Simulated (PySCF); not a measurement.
**Excited-state calculation of C5H8N2Si**

System: C5H8N2Si, SMILES C=N[SiH2]n1cccc1.
Method: TDA HSE06/6-31G, vertical, IEF-PCM chloroform (non-equilibrium linear response), core orbitals frozen in the response (PySCF 2.14.0).

The geometry comes from this level: GFN2-xTB. It belongs to a series of runs on one base structure; here: solvent chloroform; HSE06/6-31G; 1 states, TDA; aux def2-qzvpp-jkfit.

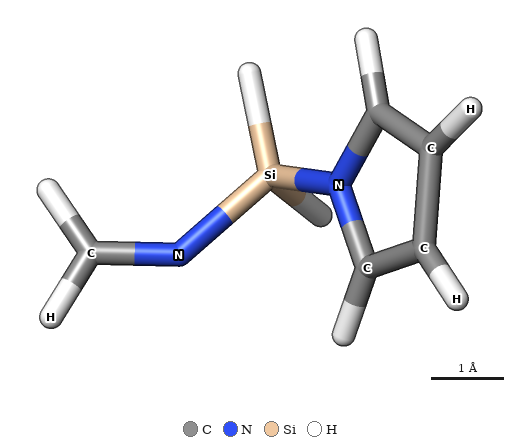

Fig. 1: The input geometry (stick view, seen at a tilt). Bond lengths as drawn: C–C 1.36 to 1.42 Å, C–H 1.07 to 1.09 Å, C–N 1.25 to 1.37 Å, H–Si 1.46 Å and N–Si 1.72 to 1.75 Å.

Input file
```
{"job": {"kind": "uv", "xc": "HSE06", "basis": "6-31G", "solvent": "chloroform", "nstates": 1, "ntriplets": 2, "tda": true, "scf": {"aux": "def2-qzvpp-jkfit"}}, "charge": 0, "multiplicity": 1}
C      3.129156     0.784643    -0.349373
N      2.067276     0.201767    -0.640774
Si     1.106647    -1.048910     0.046369
N     -0.488225    -0.339495     0.102863
C     -1.097376     0.330905    -0.922906
C     -2.360309     0.677462    -0.552851
C     -2.547831     0.198729     0.766026
C     -1.389426    -0.416182     1.129800
H      3.733731     0.576805     0.538092
H      3.508324     1.561364    -1.009880
H      1.163261    -2.116026    -0.950642
H      1.376208    -1.518779     1.406043
H     -0.568681     0.510137    -1.837462
H     -3.078517     1.209864    -1.145733
H     -3.433306     0.304395     1.362456
H     -1.128531    -0.907734     2.046561
```

The first line tells a small driver script what to run in PySCF; the rest is the geometry in Å.

Launch command:
```bash
OMP_NUM_THREADS=1 python <driver script> task.json out
```

What the program printed
```
final grid: 132928 points
cycle   1  E = -593.6780127325  dE =  1.476e+00  |g| = 4.749e-01  |ddm| = 4.087e+00
cycle   2  E = -593.6073192606  dE =  7.069e-02  |g| = 7.203e-01  |ddm| = 1.368e+00
cycle   3  E = -593.7353894297  dE = -1.281e-01  |g| = 1.354e-01  |ddm| = 8.541e-01
cycle   4  E = -593.7397857141  dE = -4.396e-03  |g| = 2.722e-02  |ddm| = 1.541e-01
cycle   5  E = -593.7399246926  dE = -1.390e-04  |g| = 1.484e-02  |ddm| = 4.003e-02
cycle   6  E = -593.7399829022  dE = -5.821e-05  |g| = 2.496e-03  |ddm| = 1.747e-02
cycle   7  E = -593.7399840859  dE = -1.184e-06  |g| = 1.224e-03  |ddm| = 3.619e-03
cycle   8  E = -593.7399844138  dE = -3.279e-07  |g| = 1.186e-04  |ddm| = 1.009e-03
cycle   9  E = -593.7399844176  dE = -3.787e-09  |g| = 3.599e-05  |ddm| = 1.708e-04
cycle  10  E = -593.7399844178  dE = -2.965e-10  |g| = 1.495e-05  |ddm| = 5.759e-05
converged SCF energy = -593.7399844178

Static polarisability (au): isotropic 93.906, principal 61.964 97.585 122.170

Singlet excitations
state   eV       nm        f      main configurations
  1   4.0979    302.6   0.00326   H-1->L 0.59, H-2->L 0.24, H->L 0.16

Triplet excitations (Tamm-Dancoff, eV): 3.4181 4.2198
```

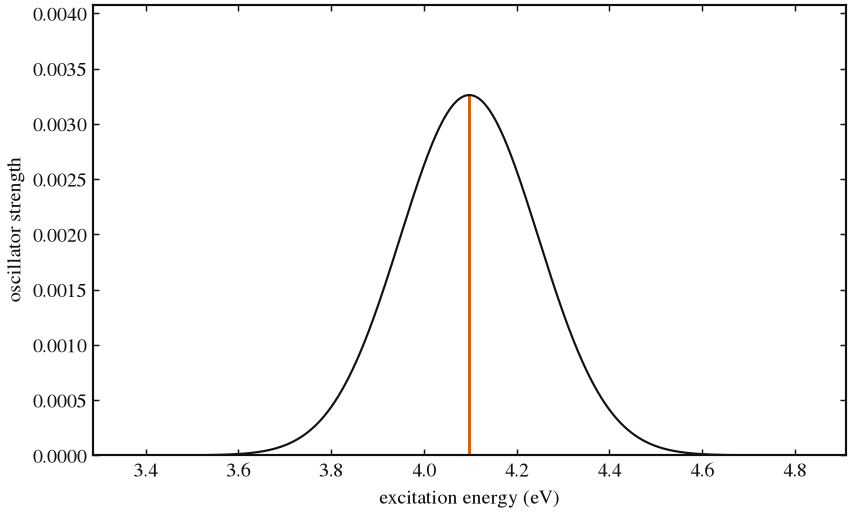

Fig. 2: Computed excitations as sticks (degenerate states added up, dark ones marked on the axis), with a Gaussian envelope of 0.35 eV full width at half maximum, scaled to the tallest. Of the 1 states the lowest lies at 4.10 eV (f = 0.003); the strongest line is at 4.10 eV, or 303 nm (f = 0.003).

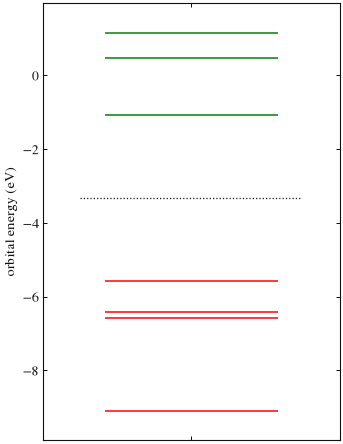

Fig. 3: Orbital energies near the frontier; the dotted line parts filled from empty levels, and levels within 0.02 eV of each other stand side by side. Highest filled −5.58 eV, lowest empty −1.07 eV, 4.51 eV apart.

Key numbers

```json
{"quantity": "outcome", "value": "converged"}
{"quantity": "total energy", "value": "−593.739984 hartree"}
{"quantity": "HOMO", "value": "−5.58 eV"}
{"quantity": "LUMO", "value": "−1.07 eV"}
{"quantity": "dipole moment", "value": "3.76 D"}
{"quantity": "mean polarisability", "value": "93.91 a.u."}
{"quantity": "lowest singlet excitation", "value": "4.10 eV"}
{"quantity": "hardware", "value": "1 CPU thread, shared host"}
{"quantity": "wall time", "value": "12 s"}
{"quantity": "peak memory", "value": "0.72 GiB"}
```

Notes

Settings chosen away from the usual ones: solvent chloroform; HSE06/6-31G; 1 states, TDA; aux def2-qzvpp-jkfit.

Hardware: one thread of AMD EPYC 7B13. The machine was shared with other jobs.
